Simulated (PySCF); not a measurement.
Cl$_{4}$Ga (SMILES [Cl][Ga-]([Cl])([Cl])[Cl]) (charge −1)

Input

```
{"job": {"xc": "PBE", "basis": {"default": "pcSseg-1", "Ga": "x2c-TZVPall-2c"}, "rel": "so", "kind": "hnmr"}, "charge": -1, "multiplicity": 1}
Ga    -0.004042     0.000438     0.004290
Cl    -0.007901    -0.024129     2.210771
Cl     2.076428     0.009148    -0.720257
Cl    -1.036859     1.809074    -0.725629
Cl    -1.027626    -1.794530    -0.769164
```

Command:

```sh
OMP_NUM_THREADS=1 python heavy_run.py task.json out
```

Geometry: PBE0-D3(BJ)/def2-SVP.

Level of theory: PBE/pcSseg-1 Ga:x2c-TZVPall-2c, SCF density, gas phase, X2C in PySCF 2.14.0.

**What will maps of the electron density and electron localisation function show?**

Ga–Cl (2.21 Å): the density is about 0.65 e/Å³ at the midpoint; the ELF peaks at about 0.85 in the valence shell of Cl, 0.9 Å from its nucleus, and is about 0.60 at the midpoint.

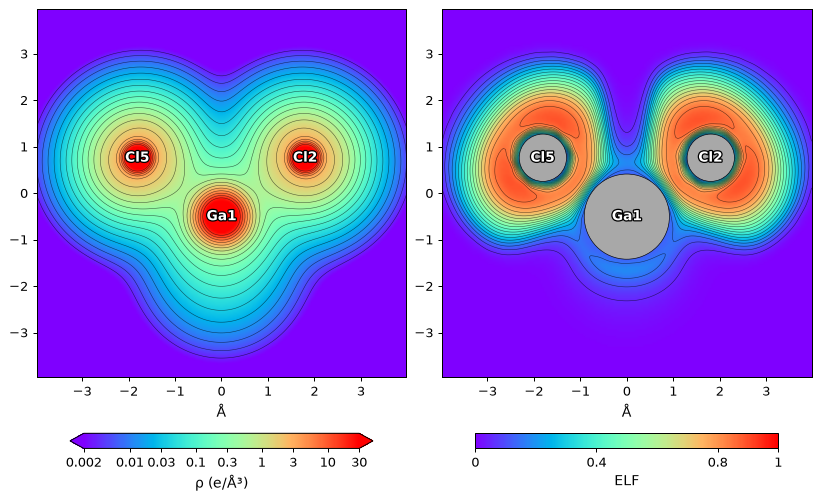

Computed electron density and electron localisation function on the plane of atoms Cl2, Ga1 and Cl5, in this order. Grey discs cover the atomic cores in the ELF map. 

Timing: the PBE/pcSseg-1 Ga:x2c-TZVPall-2c NMR shielding run behind this (5 atoms in its input) needed 23 s of wall time on one thread of AMD EPYC 9R45, with a peak memory of 0.82 GiB. The host was shared with other jobs, which can slow a run.
